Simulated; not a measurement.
# Al₀.₃₈₉Ga₀.₆₁₁N: bonds in an alloy

A wurtzite-type alloy, Al₀.₃₈₉Ga₀.₆₁₁N, in a cell of 72 atoms. A PBE calculation by the program (a plane-wave cutoff of 420 eV and 2 × 2 × 2 k-points). The mixed sites were filled at random, and cell and atoms were relaxed.

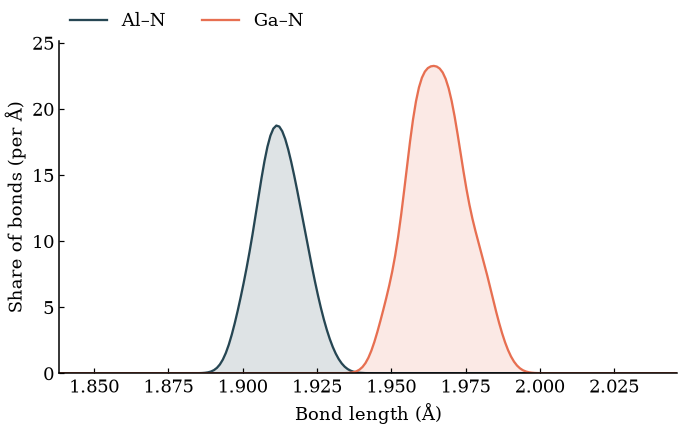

Al–N bonds average 1.912 Å and Ga–N bonds 1.966 Å. That is a difference of 0.05 Å between atoms that share one kind of site, so the atoms round them have to move. The mean over all bonds is 1.945 Å, though only 8 % of them come within 0.01 Å of it. The curves are smoothed by 0.004 Å.

Cost of the run (cell relaxation, PBE, Al7Ga11N18, 72 atoms, k-mesh 2×2×2, cutoff 420 eV): 4.3 min of wall time on 4 threads of Arm Neoverse V2, shared host.
